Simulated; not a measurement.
# HfCl2: a closer look at a trial structure, part 3 of 3

Aim: for this structure of HfCl2, compute bands, density of states and charges, tighten the relaxation, compute its phonons and repeat the electronic structure at other levels of theory.

DFT PBE+D3(BJ), scalar-relativistic, plane waves, PAW. The steps go on from the part before.

### Step 7. Level of theory: r2SCAN

The input, input.yaml:

```yaml
crystal:
  lattice:
    - [1.6207106778, 0.9357177295, 6.7135093023]
    - [-1.6207106778, 0.9357177295, 6.7135093023]
    - [0.0, -1.8714355089, 6.7135092954]
  atoms:
    - { symbol: Hf, position: [0.5, 0.5, 0.5] }
    - { symbol: Cl, position: [0.743237, 0.743237, 0.743237] }
    - { symbol: Cl, position: [0.256763, 0.256763, 0.256763] }
basis:
  ecutwfc: 500
kpoints:
  mp_grid: { grid: [18, 18, 18] }
  band_path:
    path:
      - [[0.0, 0.0, 0.0], [0.5, 0.5, 0.5], [0.82038245, 0.17961755, 0.5]]
      - [[0.5, -0.17961755, 0.17961755], [0.5, 0.0, 0.0], [0.0, 0.0, 0.0], [0.33980877, -0.33980877, 0.0]]
      - [[0.66019123, 0.0, 0.33980877], [0.5, 0.0, 0.5], [0.0, 0.0, 0.0]]
    npoints: 14
hamiltonian:
  xc: r2scan
scf:
  occupations: { method: gaussian, width: 0.1 }
  n_extra_bands: 7
output:
  forces: true
  stress: true
  eigenvalues: true
  populations: true
  dos: { projected: true, de: 0.02, nscf_kmesh: { grid: [22, 22, 22] } }
  bader: true
  write_density: true
  write_potential: true
  elf: true
  volumetric_format: npy
```

On the command line:

```bash
$ dft run input.yaml --threads 1 --pin off --max-ram 3072MiB --backend cpu --events-out ev --progress --plain --runs-dir out
```

The log of the run:

```text
Warning: RAYON_NUM_THREADS=1 ignored (pool sized by the plan → 1); use --threads N
basis.fft_grid_basis auto: the FFT boxes are laid along the combinations [[1, -1, 0], [0, 1, 0], [0, -1, 1]] of the cell's own vectors, 3.241, 6.969 and 3.241 Å long. The dense box has 24×54×24 points. Along the cell's own vectors, as sized, it would have 54×54×54, 5.06 times as many. Of the 12 symmetry operations that the crystal satisfies within crystal.symmetry.tolerance (time reversal apart; of a slab, those that keep its plane) the dense box along the cell's own vectors carries 12, and the one as laid loses 8 of those. basis.fft_grid_basis: typed keeps the cell's own vectors: state it where this run's energies or levels are differenced outside the engine with another run's, or held beside a run that keeps those vectors. Those combinations have planes normal to reciprocal vector 3, as the cell's own vectors have. Each planar average written beside output.write_density, output.write_potential has a row for each plane of the box: 24. The volumetric files lie along those combinations, not along the cell's own vectors: a cube or XSF file states them, and fields.json those of NumPy files.
scf.n_extra_bands = 7 over 20 filled bands (N_el = 40.0): the run solves 27 bands
Engine: dft, aarch64-unknown-linux-gnu
Pseudopotentials: kind: paw
Pseudopotential: Hf, paw, valence charge 26, recommended cutoff 500 eV (meta_gga), Hf.paw
Pseudopotential: Cl, paw, valence charge 7, recommended cutoff 500 eV (meta_gga), Cl.paw
Functional definition: r2SCAN
  parameter k0 = 0.174
  parameter k1 = 0.065
  parameter a1 = 4.9479
  exchange = r2scan_x(k0 = k0, k1 = k1, a1 = a1)
  correlation = r2scan_c
Crystal: 3 atoms, lattice volume = 61.087 Å³
Basis set: ecut = 500 eV, 1543 PW (Γ), FFT grids on a1−a2, a2, −a2+a3, exchange–correlation on 96×216×96 points (64 copies of the dense FFT grid, shifted against one another)
Bands: 27, of which v1, the nominal top of the filled ones, is band 20 counted from 1 (19 counted from 0)
Symmetry: 12 space group operations
Space group: R-3m (ITA 166), of the structure as read, at distance tolerance 3.9e-5 Å
k-points: 580 of 5832
Non-local potential: Hf, projectors of the file, l = 0: 3, l = 1: 2, l = 2: 2, l = 3: 3
Non-local potential: Cl, projectors of the file, l = 0: 2, l = 1: 2, l = 2: 2
PAW form: soft (Blöchl's): semilocal exchange-correlation on the pseudo side does not see the compensation charge
PAW frozen core: Hf, regenerated for the run's functional (the file was generated under x = pbe(κ = 0.804, μ = 0.2195149727645171), c = pbe(β = 0.06672455060314922))
PAW frozen core: Cl, regenerated for the run's functional (the file was generated under x = pbe(κ = 0.804, μ = 0.2195149727645171), c = pbe(β = 0.06672455060314922))
PAW one-centre angular grid: Hf, 974 points (default); XC on 160 Gauss nodes
PAW one-centre angular grid: Cl, 302 points (default); XC on 160 Gauss nodes
Initial density: superposition of atomic densities (neutral atoms: chi_scale 0, normalization atom), corrected by the library's trained network
Initial wavefunctions: pseudopotential atomic-orbital guess
Functional: x = r2scan, c = r2scan; τ floored in thin density (d = 2e-4 eV/Å³)
SCF iter   1: F=—  HF=-17904.907112 eV  |F-HF|=—  |Δ(HF+E_count)|=         —  Δρ=7.02e-3  dr2=2.85e-2  dr2_τ=4.77e-2  ethr=1.77e-3  ⟨swp⟩=5.3  Hψ=65112  notcnv=0  defer=31
preconditioner: auto → LDOS  [metal: Δε(μ)=0.002 eV  Ē_g=14.982 eV  σ=0.100 eV  W_gap=0.01  n_scr=16 (ndim 8)  ℏωp=26.9 eV  f_vac=0.092  D(μ)=0.82/eV (n_scr^D=2)  β→1.0]
SCF iter   2: F=—  HF=-17904.986776 eV  |F-HF|=—  |Δ(HF+E_count)|=   7.97e-2  Δρ=6.99e-3  dr2=2.55e-2  dr2_τ=4.01e-3  ethr=7.12e-5  ⟨swp⟩=3.0  Hψ=38772  notcnv=0  defer=1211
SCF iter   3: F=—  HF=-17904.946221 eV  |F-HF|=—  |Δ(HF+E_count)|=   4.06e-2  Δρ=1.22e-3  dr2=7.68e-4  dr2_τ=2.33e-4  ethr=6.38e-5  ⟨swp⟩=2.0  Hψ=29112  notcnv=0  defer=1211
SCF iter   4: F=—  HF=-17904.945833 eV  |F-HF|=—  |Δ(HF+E_count)|=   3.88e-4  Δρ=4.66e-4  dr2=3.11e-4  dr2_τ=1.28e-5  ethr=1.92e-6  ⟨swp⟩=2.0  Hψ=26094  notcnv=0  defer=1211
SCF iter   5: F=—  HF=-17904.945753 eV  |F-HF|=—  |Δ(HF+E_count)|=   7.97e-5  Δρ=9.70e-5  dr2=5.13e-6  dr2_τ=6.28e-7  ethr=7.77e-7  ⟨swp⟩=2.0  Hψ=18522  notcnv=0  defer=1211
SCF iter   6: F=—  HF=-17904.945757 eV  |F-HF|=—  |Δ(HF+E_count)|=   3.75e-6  Δρ=2.67e-5  dr2=2.70e-7  dr2_τ=4.13e-8  ethr=1.28e-8  ⟨swp⟩=2.0  Hψ=23994  notcnv=0  defer=1211
SCF iter   7: F=-17904.945757 eV  HF=-17904.945757 eV  |F-HF|=2.47e-8  |Δ(HF+E_count)|=   3.88e-7  Δρ=7.78e-6  dr2=2.66e-8  dr2_τ=3.69e-9  ethr=2.50e-10  ⟨swp⟩=13.6  Hψ=114276  notcnv=0
SCF 1 converged in 7 iterations: F = -17904.945757 eV  dr2 = 2.66e-8
NSCF: frozen V_eff on 101 k-points
NSCF: frozen V_eff on 1024 k-points
SCF converged after 7 iterations
Free energy (F): -17904.945757 eV
Harris-Foulkes:  -17904.945757 eV  (|F-HF|=2.47e-8)
Internal energy: -17904.941619 eV  (E = F + TS)
E sigma→0 (E₀):  -17904.943688 eV
Entropy (-TS):   -0.004138 eV (-1.379 meV/atom)
Fermi energy:    12.173340 eV
--- Per-component energies (eV) ---
  E_band       = -172.335653
  E_kinetic    = 748.590403
  E_local      = -8686.516357  (includes V_loc(G=0)·N_el)
  E_nonlocal   = -1192.647572
  E_hartree    = 4028.998866
  E_xc         = -492.118750
  E_vxc        = -563.129421  (∫ρ·V_xc dr)
  E_paw        = -8283.238524  (= ΣΔE_a)
  E_vpaw       = 1435.180133  (= ΣTr[D̂ρ^β])
  E_aug_tail   = 0.000071  (compensation charges beyond the density's cutoff)
  E_vtau       = 28.193939  (kinetic-family band-sum trace: ∫τ·v_τ [+ j·A + Jᵃ·Aᵃ] dr)
  E_ewald      = -4028.058465
  E_core_change = 0.048708  (= ΣΔE_core)
  E_smearing   = -0.004138  (= −TS)
  E_closure    = -0.000000  (closes the sum)
  Σ components = -17904.945757   (vs F -17904.945757, Δ=0.00e0)
--- Forces (eV/Å), atoms counted from 1 ---
  atom   1  Hf     0.00000000     0.00000000     0.00000000
  atom   2  Cl     0.00000000    -0.00000000     0.06295105
  atom   3  Cl     0.00000000     0.00000000    -0.06295105
  max |Σ_I F_I| component: 1.68e-29 eV/Å
--- Stress (GPa, compression-positive) ---
        1.217367       0.000000       0.000000
        0.000000       1.217367       0.000000
        0.000000       0.000000       0.877445
  P = ⅓ Tr σ = 1.1041 GPa (11.041 kbar)
--- Band table (eV; the first three rows and the last of 580) ---
  k-point 0: bands = ["-52.5715", "-20.7569", "-20.3545", "-20.3545", "-6.9885", "-6.2332", "-1.0319", "-1.0169", "-1.0169", "-0.9833", "-0.9687", "-0.9687", "-0.9478", "3.4991", "6.8617", "7.4989", "7.4989", "8.3960", "8.3960", "10.3391", "13.1406", "13.1406", "15.2824", "15.2824", "15.3125", "17.4853", "21.0855"]
  k-point 1: bands = ["-52.5705", "-20.7532", "-20.3723", "-20.3583", "-6.9548", "-6.2216", "-1.0304", "-1.0169", "-1.0161", "-0.9826", "-0.9698", "-0.9690", "-0.9496", "3.5605", "6.7849", "7.4440", "7.4876", "8.2024", "8.3515", "10.4027", "13.0428", "13.2151", "15.2639", "15.3103", "15.4864", "17.7264", "20.9522"]
  k-point 2: bands = ["-52.5676", "-20.7426", "-20.4235", "-20.3695", "-6.8571", "-6.1872", "-1.0260", "-1.0168", "-1.0138", "-0.9805", "-0.9725", "-0.9697", "-0.9546", "3.7377", "6.5720", "7.2883", "7.4496", "7.6934", "8.2336", "10.5794", "12.8010", "13.4344", "15.2479", "15.3856", "15.9264", "18.3233", "20.6033"]
  k-point 579: bands = ["-52.5715", "-20.7570", "-20.3544", "-20.3544", "-6.8029", "-6.4544", "-1.0346", "-1.0169", "-1.0169", "-0.9842", "-0.9687", "-0.9687", "-0.9478", "4.2866", "5.5235", "7.5510", "7.5510", "8.3221", "8.3221", "11.0564", "13.1787", "13.1787", "15.2730", "15.2730", "15.8868", "17.6264", "19.4134"]
--- Löwdin populations: 3 sites ---
  site symbol       q [e]
     0     Hf     25.5585
     1     Cl      7.1480
     2     Cl      7.1480
  spilling = 0.003637 (of n_electrons = 40.000000)
--- Bader charges: 3 sites ---
  site symbol  charge [e]  shift [e]
     0     Hf      1.4883     0.0006
     1     Cl     -0.7442     0.0003
     2     Cl     -0.7442     0.0003
  estimated error of the sums over rays = 2.2e-4 e
```

Run time: 4.9 min. Hardware: 1 thread of Arm Neoverse V1, shared host; peak memory 1.6 GiB.

Per atom:

| atom | Löwdin electrons | Bader charge (e) | Bader volume (Å³) |
| --- | --- | --- | --- |
| Hf1 | 25.56 | +1.49 | 14.7 |
| Cl2 | 7.15 | -0.74 | 23.2 |
| Cl3 | 7.15 | -0.74 | 23.2 |

bands.tsv at the labelled points (eV, zero at the Fermi level; the bands nearest the Fermi level):

```
point  band 17  band 18  band 19  band 20  band 21  band 22  band 23  band 24
    Γ    -4.67    -3.78    -3.78    -1.83     0.97     0.97     3.11     3.11
    T    -4.62    -3.85    -3.85    -1.12     1.00     1.00     3.10     3.10
   H2    -6.58    -6.03    -5.93     0.32     0.81     3.14     3.75     4.01
   H0    -6.58    -6.03    -5.93     0.32     0.81     3.14     3.75     4.01
    L    -5.60    -5.44    -4.58    -1.94     3.25     3.52     3.93     3.98
    Γ    -4.67    -3.78    -3.78    -1.83     0.97     0.97     3.11     3.11
   S0    -6.53    -6.11    -5.92     0.39     0.77     3.12     3.71     4.03
   S2    -6.53    -6.11    -5.92     0.39     0.77     3.12     3.71     4.03
    F    -5.77    -5.32    -4.75    -2.16     2.79     3.26     3.74     4.59
    Γ    -4.67    -3.78    -3.78    -1.83     0.97     0.97     3.11     3.11
```

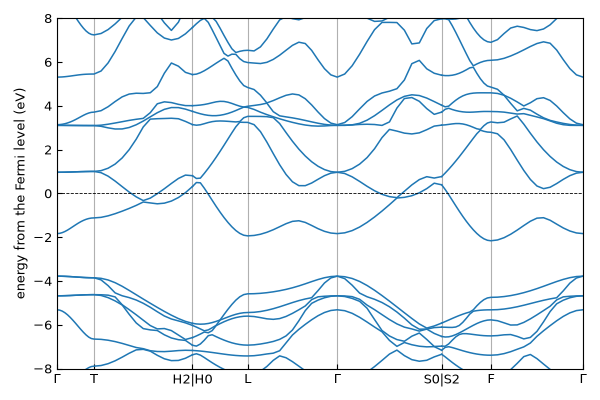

Bands along the path. Deeper bands lie below the window drawn.

Counts of states by energy window (eV from the Fermi level), total and by projection:

```csv
from,to,total,Hf 6s,Hf 5d,Cl 3p
-8,-7,2.75,0.16,0.29,2.20
-7,-6,3.01,0.05,0.39,2.47
-6,-5,3.69,0.01,0.33,3.25
-5,-4,1.96,0.00,0.16,1.77
-4,-3,0.13,0.00,0.00,0.12
-3,-2,0.03,0.00,0.02,0.00
-2,-1,1.09,0.03,0.83,0.20
-1,0,0.87,0.02,0.66,0.16
0,1,1.11,0.06,0.86,0.14
1,2,0.84,0.04,0.65,0.08
2,3,0.95,0.03,0.69,0.08
3,4,3.91,0.16,2.69,0.56
4,5,2.44,0.46,1.21,0.39
5,6,0.76,0.28,0.20,0.02
```

Below -8 eV lie 26 or so more states.

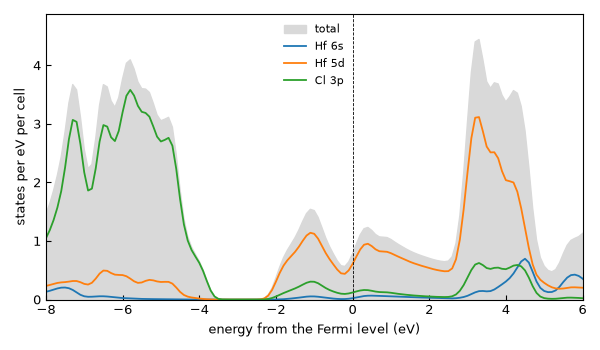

Total and projected density of states, smoothed over about 0.40 eV.

The maps below are laid out on this run's own conventional cell (a, b, c = 3.241, 3.241, 20.141 Å).

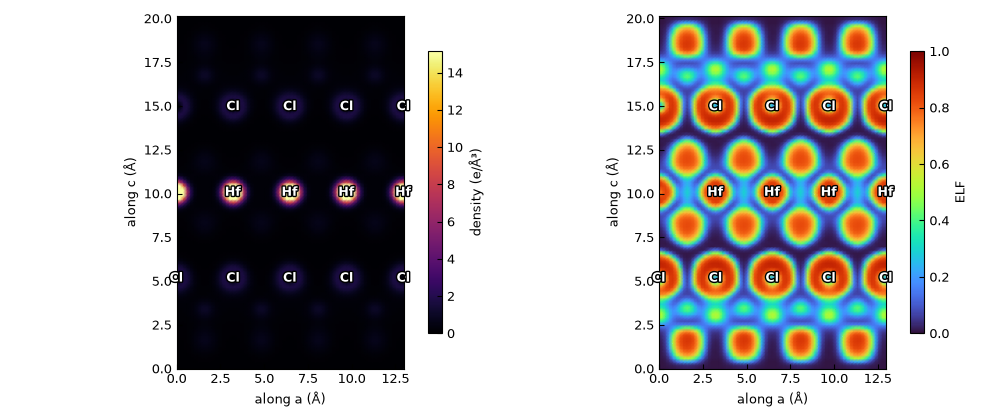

Density (left) and ELF (right) in a lattice plane of the grid's cell (edges 3.24 and 20.14 Å, at 0.000 of the third edge), which holds Hf and Cl. Only atoms in the plane are labelled; the density scale stops at 15.15 e/Å³. Both are smooth fields of the valence electrons: close to the nuclei they are not physical.

The highest ELF values outside the cores: 0.90 beside Cl, off the lines to its neighbours, 0.8 Å from Cl; 0.88 in the shell around Cl, 0.8 Å from Cl; 0.53 between the atoms, 1.9 Å from Hf.

### Step 8. Comparison of the levels of theory

| level | gap (eV) | pressure (GPa) | CPU time | against the first |
| --- | --- | --- | --- | --- |
| PBE+D3(BJ) | 0.00 | 0.0 | 2.2 min | × 1 |
| r2SCAN | 0.00 | 1.1 | 4.9 min | × 2.2 |

All at the geometry relaxed with the first.

### Step 9. Outcome

The summary covers parts 1 to 3.

| quantity | value |
| --- | --- |
| gap | none (metal) |
| states at the Fermi level | 0.84 per eV per cell |
| Bader charges | Hf +1.43, Cl -0.71 e |
| gap (r2SCAN) | none (metal) |
| states at the Fermi level (r2SCAN) | 0.79 per eV per cell |
| Bader charges (r2SCAN) | Hf +1.49, Cl -0.74 e |

In words: There is no gap at this level. Of the projected weight within 0.25 eV of the Fermi level, the largest part is Hf 5d (80 %). Charge transfer between the atoms is strong (Bader charges up to 1.4 e). All levels find a metal. At this fixed cell r2SCAN gives 1.1 GPa, so it would relax to a larger volume. r2SCAN cost 2.2 times the CPU time of PBE+D3(BJ) on a shared host. Spin-orbit coupling is left out, which matters for the bands of Hf.
